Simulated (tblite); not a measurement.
## Run report: CH5BBr2Ge, single-point calculation

CH5BBr2Ge, SMILES BrB[CH2][GeH2][Br], computed with GFN1-xTB, R-SCC (tblite 0.8.0).

The geometry comes from this level: GFN2-xTB.

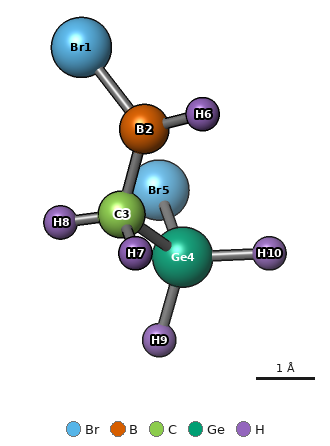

*The structure (ball-and-stick view, seen at an oblique angle; atoms are numbered from 1 in the order of the input). Sticks mark near contacts.*

## Input file (calc.py)
```python
import json
import numpy as np
from ase import Atoms
from ase.units import Bohr
from tblite.ase import TBLite
from ase.units import kJ, mol as mol_
from ase.units import Debye

mol = Atoms(["Br", "B", "C", "Ge", "Br", "H", "H", "H", "H", "H"], positions=Bohr * np.array([
    [-4.894391, -2.720771, -0.155430],
    [-2.029169, -1.601146, 1.556908],
    [0.592146, -1.518055, 0.218717],
    [1.502748, 2.007645, -0.818667],
    [-1.318405, 3.571639, -3.656280],
    [-2.266367, -0.891233, 3.643827],
    [2.128588, -2.080513, 1.478314],
    [0.703923, -2.678857, -1.488292],
    [4.047491, 2.043871, -2.136109],
    [1.533399, 3.867400, 1.356993],
]))
start = mol.get_positions()

mol.calc = TBLite(method="GFN1-xTB", charge=0, max_iterations=100, mixer_damping=0.8)
print(f"Potential energy: {mol.get_potential_energy() / (kJ / mol_):.6f} kJ/mol")
print(f"Dipole: {np.linalg.norm(mol.get_dipole_moment()) / Debye:.4f} D")
for a, q in zip(mol, mol.get_charges()):
    print(f"{a.symbol}{a.index + 1} {q:+.4f}")
json.dump(dict(energy=mol.get_potential_energy(), forces=mol.get_forces().tolist(), dipole=mol.get_dipole_moment().tolist(), charges=mol.get_charges().tolist(),
               symbols=mol.get_chemical_symbols(), start=start.tolist(), final=mol.positions.tolist()), open("results.json", "w"))
```

Run on 1 thread of Arm Neoverse V1, 24 GiB of memory available, shared host.

Launched with:
```bash
python calc.py
```

## Log
```
------------------------------------------------------------
  cycle        total energy    energy error   density error
------------------------------------------------------------
      1     -15.47353325532  -1.5588029E+01   4.7556372E-01
      2     -25.23683268906  -9.7632994E+00   1.8393660E+00
      3     -15.63615494079   9.6006777E+00   1.3623596E-01
      4     -15.66802148385  -3.1866543E-02   1.0045484E-01
      5     -15.66382506018   4.1964237E-03   8.9045005E-02
      6     -15.67874831829  -1.4923258E-02   7.2398689E-02
      7     -15.69441000420  -1.5661686E-02   5.5323510E-02
      8     -15.69571171652  -1.3017123E-03   5.2941383E-02
      9     -15.70528852914  -9.5768126E-03   3.1514636E-02
     10     -15.71017253158  -4.8840024E-03   9.0239730E-03
     11     -15.71058808637  -4.1555479E-04   2.1023464E-03
     12     -15.71060256669  -1.4480326E-05   1.2033594E-03
     13     -15.71060997850  -7.4118041E-06   4.5081839E-05
     14     -15.71060998840  -9.8979260E-09   1.0779129E-05
------------------------------------------------------------

 total:                                   0.008 sec
Potential energy: -41248.200849 kJ/mol
Dipole: 3.1386 D
Br1 -0.0939
B2 +0.2390
C3 -0.2099
Ge4 +0.2171
Br5 -0.0476
H6 -0.0870
H7 +0.0518
H8 +0.0442
H9 -0.0563
H10 -0.0575
```

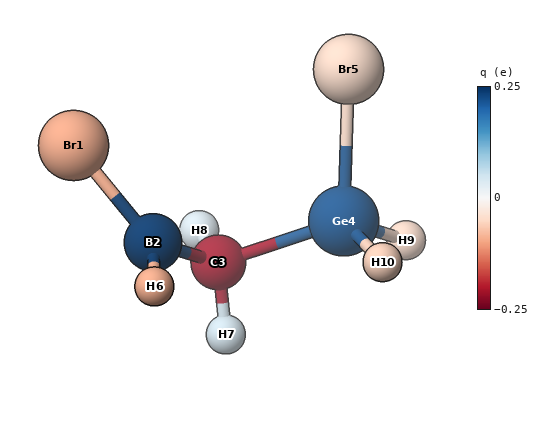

*Mulliken charges, as the colour of each atom (ball-and-stick view, seen at a tilt; atoms are numbered from 1 in the order of the input).*

By element: Br −0.09 to −0.05, B +0.24, C −0.21, Ge +0.22 and H −0.09 to +0.05 e.

## Key numbers

```tsv
quantity	value
outcome	converged
total energy	−15.710610 hartree
largest force	2.411 eV/Å
dipole moment	3.14 D
peak memory	0.069 GiB
```

## Notes

Settings chosen away from the usual ones: mixer_damping.

The tblite run behind this (10 atoms in its input) took 0.2 s of wall time on one thread of Arm Neoverse V1. The machine was shared, so the time is rough.
